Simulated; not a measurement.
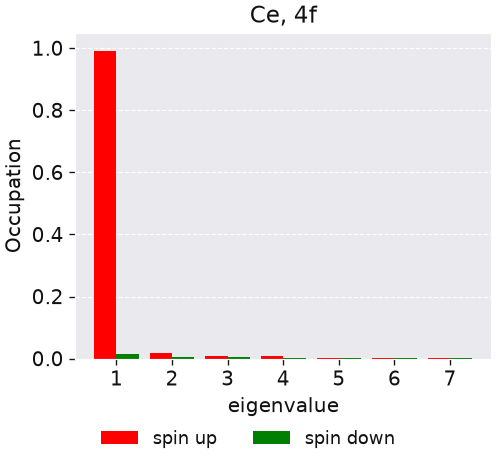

Eigenvalues of the local occupation matrix of the f shell (Löwdin-orthogonalised atomic projectors).

System: CeTe, space group Pm-3m, 2 atoms in the cell, CsCl type.

```cif
data_structure
_symmetry_space_group_name_H-M 'P 1'
_symmetry_Int_Tables_number 1
_cell_length_a 3.8527
_cell_length_b 3.8527
_cell_length_c 3.8527
_cell_angle_alpha 90.000
_cell_angle_beta 90.000
_cell_angle_gamma 90.000
_cell_volume 57.19
loop_
_atom_site_label
_atom_site_type_symbol
_atom_site_fract_x
_atom_site_fract_y
_atom_site_fract_z
_atom_site_occupancy
Ce1 Ce 0.00000 0.00000 0.00000 1
Te1 Te 0.50000 0.50000 0.50000 1
```

Method: DFT PBE+U, scalar-relativistic, plane waves, PAW, Ueff = 5 eV on Ce f, spin-polarised, 8×8×8 k mesh, 420 eV cutoff, Gaussian smearing of 0.05 eV.

Q: How many states of the shell are filled, counting eigenvalues over 0.6?

A: Counting eigenvalues over 0.6 as filled, Ce has 1 filled f state (f¹), 1 up and 0 down; the eigenvalues sum to 1.1.

The run may have settled in a state above the lowest, so this need not be the ground state. The structure was built from a prototype or by substitution, so it need not be a known phase. The occupations of the open shells lower the symmetry of the state.

Run time: the PBE+U single point behind this (2 atoms in its input) took 25 s (wall time) on 2 threads of Arm Neoverse N1. The command was `dft run input.yaml --threads 2 --pin off --max-ram 2662MiB --backend cpu --events-out ev --progress --plain --runs-dir out`. The host was shared, so the time is rough. The program was a development build.
